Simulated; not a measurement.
Single-point calculation of Nb$_{2}$N

System: Nb$_{2}$N (slab, 6 atoms in the cell).
Method: DFT PBE+D3(BJ), scalar-relativistic, plane waves, PAW, PAW set soft_1, no spin polarisation.

Figures and captions count atoms from 1; the log counts them from 0 in places.

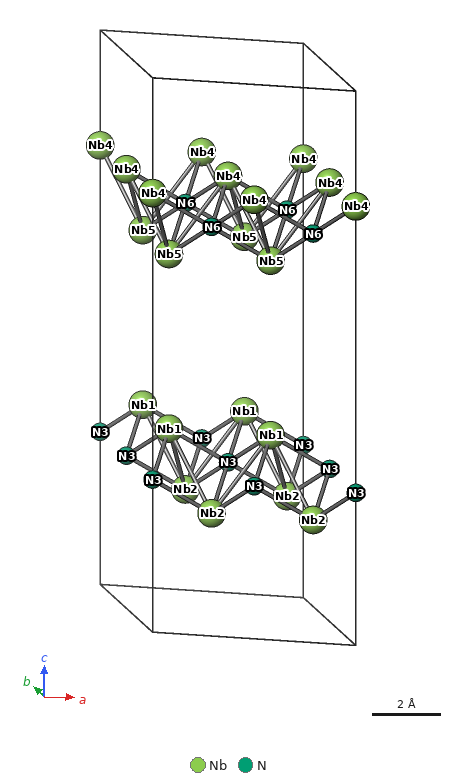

Figure 1. The structure as given in the input (ball-and-stick view of the 2 × 2 repeat of the cell, with the vacuum cut short, seen slightly off an axis; atoms are numbered from 1 in the order of the input).

## Input file
```yaml
crystal:
  lattice:
    - [3.1149508251, 0.0, 0.0]
    - [-1.5574754126, 2.6976265461, 0.0]
    - [0.0, 0.0, 22.0289403215]
  atoms:
    - { symbol: Nb, position: [0.3333333333, 0.6666666667, 0.3070719727] }
    - { symbol: Nb, position: [0.6666666667, 0.3333333333, 0.2042767348] }
    - { symbol: "N", position: [0.0, 0.0, 0.2556743537] }
    - { symbol: Nb, position: [0.0, 1.0, 0.6504598093] }
    - { symbol: Nb, position: [0.3333333333, 0.6666666667, 0.5476645715] }
    - { symbol: "N", position: [-0.3333333333, 0.3333333333, 0.5990621904] }
basis:
  ecutwfc: 420
kpoints:
  mp_grid: { grid: [12, 12, 1] }
hamiltonian:
  xc: pbe
  pseudopotentials: { kind: paw, paw: { folder: soft_1 } }
  dispersion: d3bj
scf:
  occupations: { method: gaussian, width: 0.1 }
output:
  forces: true
  eigenvalues: true
  write_density: true
  write_potential: true
  elf: true
  volumetric_format: npy
efield:
  axis: 3
  dipole_correction: true
  ramp_width: 0.04
```

Machine: 1 thread of Intel Xeon (Granite Rapids), 32 GiB of memory available, shared host.

Launched with:
```bash
dft run input.yaml --threads 1 --pin off --max-ram 3072MiB --backend cpu --events-out ev --progress --plain --runs-dir out
```

## What the program printed
```
Engine: dft, x86_64-unknown-linux-gnu
Pseudopotentials: kind: paw
Pseudopotential: Nb, paw, valence charge 13, recommended cutoff 420 eV (normal), [file]
Pseudopotential: N, paw, valence charge 5, recommended cutoff 420 eV (normal), [file]
Functional definition: PBE
  parameter kappa = 0.804
  parameter beta = 0.06672455060314922
  exchange = pbe_x(kappa = kappa, mu = beta*pi^2/3)
  correlation = pbe_c(beta = beta)
Crystal: 6 atoms, lattice volume = 185.109 Å³
Basis set: ecut = 420 eV, 3577 PW (Γ), exchange–correlation on 48×48×300 points (8 copies of the dense FFT grid, shifted against one another)
Bands: 38, of which v1, the nominal top of the filled ones, is band 31 counted from 1 (30 counted from 0)
Symmetry: 6 space group operations
k-points: 19 of 144 (time reversal used)
Non-local potential: Nb, projectors of the file, l = 0: 3, l = 1: 2, l = 2: 2, l = 3: 1
Non-local potential: N, projectors of the file, l = 0: 2, l = 1: 2, l = 2: 1
PAW form: soft (Blöchl's): semilocal exchange-correlation on the pseudo side does not see the compensation charge
PAW one-centre angular grid: Nb, 590 points (default); XC on 64 Gauss nodes
PAW one-centre angular grid: N, 110 points (default); XC on 64 Gauss nodes
Initial density: superposition of atomic densities (neutral atoms: chi_scale 0, normalization atom)
Initial wavefunctions: pseudopotential atomic-orbital guess
Functional: x = pbe(κ = 0.804, μ = 0.2195149727645171), c = pbe(β = 0.06672455060314922)
SCF iter   1: F=—  HF=-18987.771631 eV  |F-HF|=—  |Δ(HF+E_count)|=         —  Δρ=1.10e-1  dr2=3.98e1  ethr=3.10e-3  p=-0.000 e·Å  D=-3.64e-7 V/Å  ΔV_dip=0.00 eV  dr2_dipole=4.90e-10  V_vac-E_F(+/−)=5.77/5.77 eV  ⟨swp⟩=7.7  Hψ=3610  notcnv=0
efield: sawtooth ramp at fractional position 0.9074 (placed from the atoms, in the widest stretch of the axis that holds none; the zero of the levels goes with the place), width 0.0400; the density the first Hamiltonian is built on has a dipole p = -0.000 e·Å; the dipole correction subtracts the counter field D = -3.64e-7 V/Å, which shifts the + side's vacuum level by +0.00 eV against the − side's; the planar-averaged density in the ramp window peaks in size at 5.2e-5 e/Å³
preconditioner: auto → LDOS  [metal: Δε(μ)=0.024 eV  Ē_g=6.554 eV  σ=0.100 eV  W_gap=0.13  n_scr=14 (ndim 8)  ℏωp=13.9 eV  f_vac=0.413  D(μ)=5.23/eV (n_scr^D=14)  β→1.0]
SCF iter   2: F=—  HF=-18978.989289 eV  |F-HF|=—  |Δ(HF+E_count)|=    8.78e0  Δρ=3.32e-2  dr2=1.59e0  ethr=3.10e-3  p=0.000 e·Å  D=1.51e-4 V/Å  ΔV_dip=-0.00 eV  dr2_dipole=1.34e-3  V_vac-E_F(+/−)=5.01/5.01 eV  ⟨swp⟩=4.2  Hψ=2024  notcnv=0  defer=23
SCF iter   3: F=—  HF=-18978.936360 eV  |F-HF|=—  |Δ(HF+E_count)|=   5.29e-2  Δρ=1.33e-2  dr2=4.03e-1  ethr=2.56e-3  p=-0.000 e·Å  D=-2.82e-4 V/Å  ΔV_dip=0.01 eV  dr2_dipole=1.16e-4  V_vac-E_F(+/−)=4.82/4.81 eV  ⟨swp⟩=3.0  Hψ=1494  notcnv=0  defer=23
SCF iter   4: F=—  HF=-18978.799733 eV  |F-HF|=—  |Δ(HF+E_count)|=   1.37e-1  Δρ=2.82e-3  dr2=1.66e-2  ethr=6.50e-4  p=-0.000 e·Å  D=-1.30e-4 V/Å  ΔV_dip=0.00 eV  dr2_dipole=1.55e-5  V_vac-E_F(+/−)=4.72/4.72 eV  ⟨swp⟩=3.5  Hψ=1853  notcnv=0  defer=24
SCF iter   5: F=—  HF=-18978.799000 eV  |F-HF|=—  |Δ(HF+E_count)|=   7.34e-4  Δρ=6.14e-4  dr2=1.65e-3  ethr=2.67e-5  p=-0.000 e·Å  D=-5.37e-5 V/Å  ΔV_dip=0.00 eV  dr2_dipole=2.16e-6  V_vac-E_F(+/−)=4.69/4.69 eV  ⟨swp⟩=2.5  Hψ=1381  notcnv=0  defer=24
SCF iter   6: F=—  HF=-18978.799342 eV  |F-HF|=—  |Δ(HF+E_count)|=   3.42e-4  Δρ=1.85e-4  dr2=1.46e-4  ethr=2.66e-6  p=-0.000 e·Å  D=-2.23e-5 V/Å  ΔV_dip=0.00 eV  dr2_dipole=1.83e-7  V_vac-E_F(+/−)=4.66/4.66 eV  ⟨swp⟩=2.3  Hψ=907  notcnv=0  defer=24
SCF iter   7: F=—  HF=-18978.799390 eV  |F-HF|=—  |Δ(HF+E_count)|=   4.85e-5  Δρ=5.61e-5  dr2=2.60e-5  ethr=2.35e-7  p=0.000 e·Å  D=3.25e-6 V/Å  ΔV_dip=-0.00 eV  dr2_dipole=2.67e-10  V_vac-E_F(+/−)=4.63/4.63 eV  ⟨swp⟩=2.6  Hψ=1131  notcnv=0  defer=24
SCF iter   8: F=—  HF=-18978.799233 eV  |F-HF|=—  |Δ(HF+E_count)|=   1.58e-4  Δρ=1.74e-5  dr2=1.51e-6  ethr=4.19e-8  p=-0.000 e·Å  D=-2.47e-6 V/Å  ΔV_dip=0.00 eV  dr2_dipole=8.13e-10  V_vac-E_F(+/−)=4.63/4.63 eV  ⟨swp⟩=2.3  Hψ=1015  notcnv=0  defer=24
SCF iter   9: F=—  HF=-18978.799233 eV  |F-HF|=—  |Δ(HF+E_count)|=   2.37e-7  Δρ=7.42e-6  dr2=1.44e-7  ethr=2.44e-9  p=0.000 e·Å  D=8.18e-7 V/Å  ΔV_dip=-0.00 eV  dr2_dipole=6.49e-12  V_vac-E_F(+/−)=4.62/4.62 eV  ⟨swp⟩=3.3  Hψ=1358  notcnv=0  defer=24
SCF iter  10: F=-18978.799233 eV  HF=-18978.799233 eV  |F-HF|=8.55e-9  |Δ(HF+E_count)|=   1.58e-8  Δρ=1.71e-6  dr2=6.50e-9  ethr=1.61e-10  p=-0.000 e·Å  D=-9.77e-7 V/Å  ΔV_dip=0.00 eV  dr2_dipole=7.10e-13  V_vac-E_F(+/−)=4.62/4.62 eV  ⟨swp⟩=19.5  Hψ=6855  notcnv=0
WARN: efield: at this solve's end the planar-averaged density reaches 3.53e-5 e/Å³ inside the ramp window [0.8620, 0.9928] (bound 1e-5 e/Å³); the window's nearer edge stands 4.66 Å from this solve's nearest atom along the axis. Its work functions, free energy, forces, stress, dipole, levels and responses can be off, and this figure does not tell by how much. A short vacuum, a low `basis.ecutwfc` or `basis.ecutrho_ratio` and negative occupations (`scf.occupations.method`) can put density there. See the manual's quickstart, § The vacuum guard
SCF 1 converged in 10 iterations: F = -18978.799233 eV  dr2 = 6.50e-9
  greatest PAW one-centre occupation: 0.998 electrons in one spin orbital (limit 2), on the Nb atom at site 1 (counted from 0), in its partial waves of l = 0
```

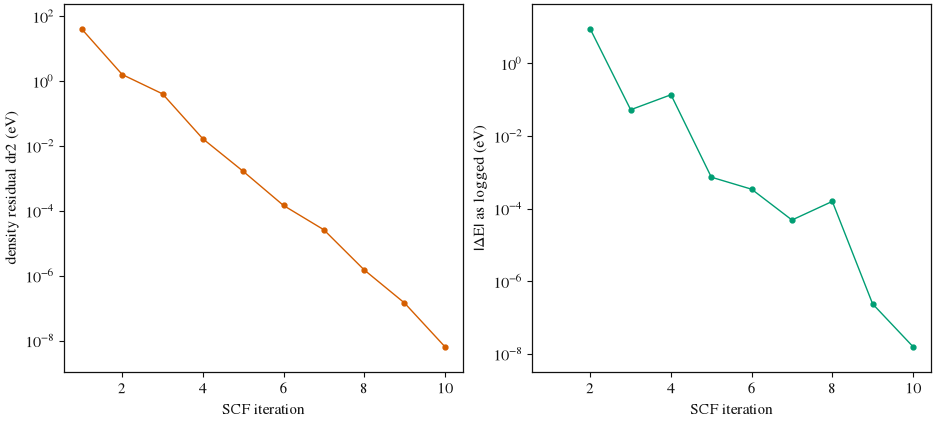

Figure 2. Convergence of the self-consistent field: density residual dr2 and size of the energy change against the SCF iteration. The residual falls at every step.

```
WARN: The output density's exchange-correlation potential varies sharply where the density is thin. Do not read a vacuum level from v_tot or v_xc, or from such a field of the output density. On a cell that repeats whose density bears no net charge and no dipole along the vacuum's axis use v_es (v_loc + v_h of the components); under efield.dipole_correction with no amplitude use v_es + v_field, which holds any external_charges[].barrier, or the levels of the report's work_function block, which leave it out; under a non-zero efield.amplitude the vacuum is tilted and has no level; on a cell that repeats and bears such a dipole with no correction it is tilted too, and efield.dipole_correction with no amplitude gives each side of its ramp a level where efield: is served; in a cell that repeats whose density bears a net charge (total_charge, or a fill off its count) it is curved and has none; of a slab under crystal.periodic whose density bears no net charge use v_es, which has a level on each side, short of where the two are joined; of another it falls or rises all the way out and has none; of a slab beside external_charges read slab_vacuum_level instead, which it has where they leave it neutral. The grid or the basis barely resolves most such structure, and the values can differ between equally converged runs; as a rule a tighter scf.convergence.dr2_threshold does not remove it. Where the density itself ripples (under the LDA too) a higher basis.ecutwfc lessens it. The files hold the spikes' plane waves up to the density's cutoff. Files: v_tot_of_output_density and the like, and their columns of v_z.tsv (output.write_potential); v_xc_of_output_density and the like, and their columns of v_comp_z.tsv (output.write_potential_components). Measured: with its Gaussian average of σ = 0.25 Å subtracted twice, the exchange-correlation potential is over 0.1 eV at 3788 of the grid points where the equally averaged density (valence and model cores) is under 1e-3 e/Å³, and 0.763 eV at the most among them, at an averaged density of 3.0e-6 e/Å³. The input density's (outcome.potential() and, of a run that writes arrays, v_tot and v_xc) is over 0.1 eV, so measured, at 1667 points of its own thin density, 1.10 eV at the most. See output.write_potential in the manual, Limitations
SCF converged after 10 iterations
Free energy (F): -18978.799233 eV
Harris-Foulkes:  -18978.799233 eV  (|F-HF|=8.55e-9)
Internal energy: -18978.776359 eV  (E = F + TS)
E sigma→0 (E₀):  -18978.787796 eV
Entropy (-TS):   -0.022873 eV (-3.812 meV/atom)
Fermi energy:    5.749088 eV
Dipole field:    D = -0.000002 V/Å  (p = -0.000002 e·Å, saw-weighted, corrected)
Work function:   Φ+ = 4.6246 eV   Φ− = 4.6246 eV
Levels:          The Fermi level and band energies are counted from a zero that moves with the ramp; work functions are not
Vacuum region:   at the solve's end the planar-averaged density reaches 3.53e-5 e/Å³ inside the ramp window [0.8620, 0.9928] (bound 1e-5 e/Å³)
--- Per-component energies (eV) ---
  E_band       = -1008.766584
  E_kinetic    = 1748.355368
  E_local      = -29624.991031  (includes V_loc(G=0)·N_el)
  E_nonlocal   = 447.694875
  E_hartree    = 13939.683037
  E_xc         = -779.114844
  E_vxc        = -949.852371  (∫ρ·V_xc dr)
  E_paw        = -12583.755539  (= ΣΔE_a)
  E_vpaw       = -509.342551  (= ΣTr[D̂ρ^β])
  E_aug_tail   = 0.001904  (compensation charges beyond the density's cutoff)
  E_efield     = 0.000000  (sawtooth field / dipole correction)
  E_vefield    = 0.000000  (∫n·V_field dr)
  E_ewald      = 7875.421874
  E_disp       = -2.072005  (pairwise vdW)
  E_smearing   = -0.022873  (= −TS)
  E_closure    = 0.000000  (closes the sum)
  Σ components = -18978.799233   (vs F -18978.799233, Δ=0.00e0)
--- Forces (eV/Å), atoms counted from 1 ---
  atom   1  Nb    -0.00000000     0.00000000     0.22905335
  atom   2  Nb    -0.00000000    -0.00000000    -0.06113708
  atom   3  N     -0.00000000     0.00000000     0.02655222
  atom   4  Nb     0.00000000     0.00000000     0.06112735
  atom   5  Nb    -0.00000000    -0.00000000    -0.22905118
  atom   6  N      0.00000000    -0.00000000    -0.02655345
  max |Σ_I F_I| component: 8.78e-6 eV/Å
--- Band table (eV; the first three rows and the last of 19) ---
  k-point 0: bands = ["-49.8328", "-49.8328", "-49.6731", "-49.6731", "-26.4937", "-26.4936", "-25.5834", "-25.5833", "-25.5465", "-25.5465", "-25.5464", "-25.5464", "-25.4298", "-25.4298", "-25.4298", "-25.4298", "-10.6966", "-10.6963", "-1.9832", "-1.9805", "-0.7116", "-0.7116", "-0.7116", "-0.7116", "3.8766", "4.2036", "4.7373", "4.8450", "4.8450", "4.8450", "4.8450", "5.0812", "5.0821", "5.6975", "6.7444", "6.7444", "6.7456", "6.7456"]
  k-point 1: bands = ["-49.8248", "-49.8248", "-49.6699", "-49.6699", "-26.4812", "-26.4811", "-25.6488", "-25.6488", "-25.5666", "-25.5666", "-25.5393", "-25.5393", "-25.4684", "-25.4684", "-25.4316", "-25.4316", "-10.6648", "-10.6646", "-1.8311", "-1.8286", "-0.8298", "-0.8282", "-0.6776", "-0.6775", "4.0364", "4.3298", "4.3792", "4.4734", "4.8553", "4.9717", "4.9721", "5.1424", "5.1427", "5.5641", "6.3184", "6.5065", "6.6861", "6.6876"]
  k-point 2: bands = ["-49.8024", "-49.8024", "-49.6615", "-49.6614", "-26.4496", "-26.4495", "-25.7993", "-25.7992", "-25.6167", "-25.6167", "-25.5809", "-25.5808", "-25.5346", "-25.5345", "-25.4415", "-25.4414", "-10.5907", "-10.5906", "-1.4721", "-1.4697", "-1.0314", "-1.0283", "-0.5984", "-0.5984", "3.7011", "3.7291", "4.3032", "4.5725", "4.7315", "4.8894", "5.3171", "5.3181", "5.3254", "5.7155", "6.3631", "6.7534", "6.7680", "6.7698"]
  k-point 18: bands = ["-49.6621", "-49.6620", "-49.6532", "-49.6532", "-26.2758", "-26.2758", "-26.1972", "-26.1972", "-26.1954", "-26.1954", "-25.8218", "-25.8218", "-25.6288", "-25.6288", "-25.6288", "-25.6288", "-10.4121", "-10.4121", "-0.9824", "-0.9824", "-0.9818", "-0.9803", "-0.0644", "-0.0644", "4.2285", "4.2285", "4.2965", "4.2965", "4.2984", "4.3047", "6.0434", "6.0434", "6.8959", "6.9312", "6.9312", "6.9540", "8.5432", "8.6087"]
```

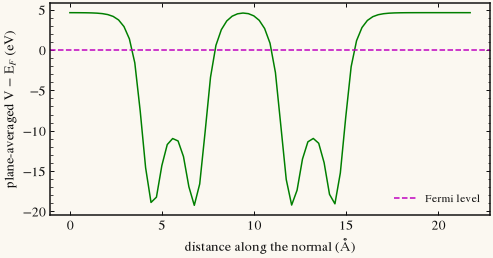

Figure 3. Plane average of the electrostatic potential energy of an electron across the cell, from the Fermi level. The vacuum level lies 4.62 eV above the Fermi level.

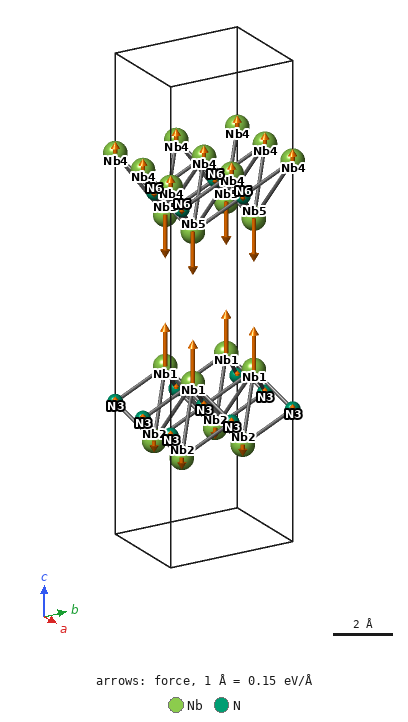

Figure 4. Forces on the atoms as orange arrows (ball-and-stick view of the 2 × 2 repeat of the cell, with the vacuum cut short, seen slightly off an axis; atoms are numbered from 1 in the order of the input). The largest act on Nb1, Nb5 (0.23 eV/Å). The geometry is not a stationary point of this energy.

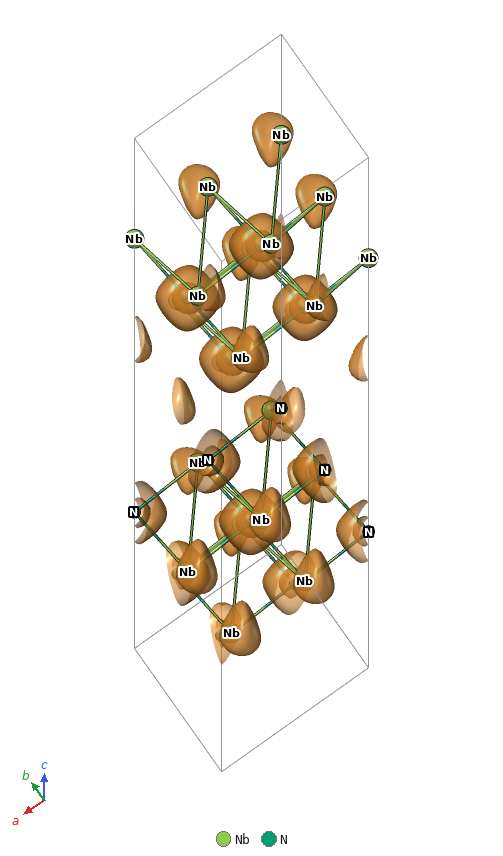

Figure 5. Isosurface of the electron localisation function at 0.65 (orange), seen at an oblique angle. Core shells and regions of very low density are left out. Sticks mark near contacts. Counts are for one cell; the picture repeats the cell along the surface. Profiles from the grid: Nb–N (2.13 Å): the ELF peaks at about 0.80 in the valence shell of N, 0.6 Å from its nucleus, and drops to about 0.20 between the two atoms; no shared pair; the contact is polar. Nb–Nb (2.89 Å): the ELF is about 0.25 at the midpoint (no localised pair between them). Core electrons are frozen (PAW), so the fields are smoothed inside the atomic spheres.

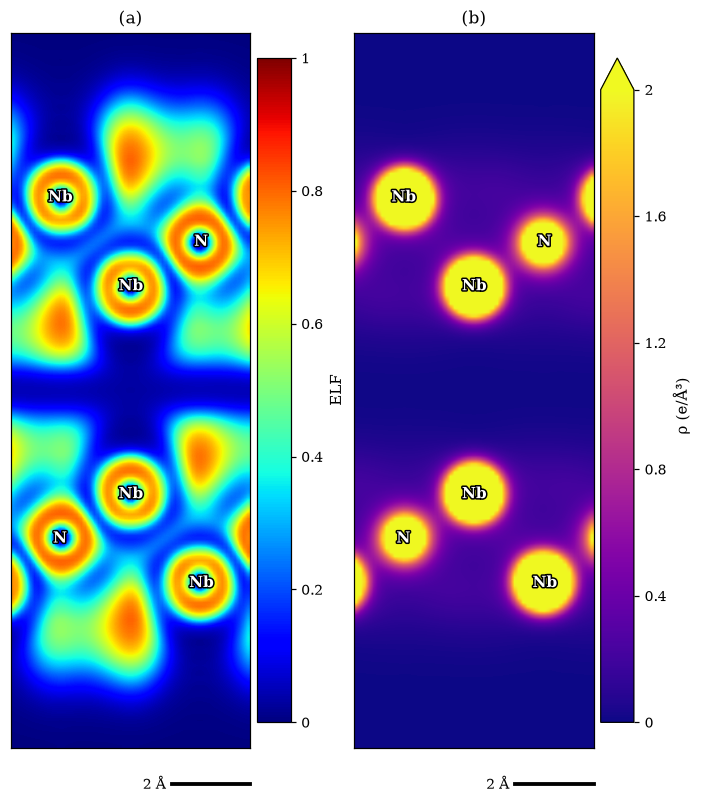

Figure 6. (a) ELF; (b) valence electron density on the (110) plane of the calculation cell, a cut from vacuum to vacuum. The section cuts through Nb and N sites. Nb–N (2.13 Å): the density is about 0.67 e/Å³ at the midpoint; the ELF peaks at about 0.80 in the valence shell of N, 0.6 Å from its nucleus, and drops to about 0.20 between the two atoms; no shared pair; the contact is polar. Nb–Nb (2.89 Å): ρ is about 0.3 e/Å³ halfway; the ELF is about 0.25 at the midpoint (no shared electron pair). The density dies away to nearly zero in the vacuum. The strong features right at Nb lie inside the PAW spheres (semicore, d or f shells) and say nothing about bonding.

## Summary

| quantity | value |
| --- | --- |
| outcome | converged |
| electrons treated | 62 |
| free energy | −18978.7992 eV |
| work function, top face | 4.62 eV |
| work function, bottom face | 4.62 eV |
| Fermi energy | 5.749 eV |
| gap on the k-point mesh | none (metallic) |
| work function (upper face) | 4.62 eV |
| largest force (length of the vector) | 0.229 eV/Å |
| wall time | 8.3 s |
| peak memory | 0.47 GiB |

## Notes

Warnings of the run: the density in the vacuum is higher than it should be, so vacuum levels may be off; the exchange-correlation potential is rough where the density is thin.
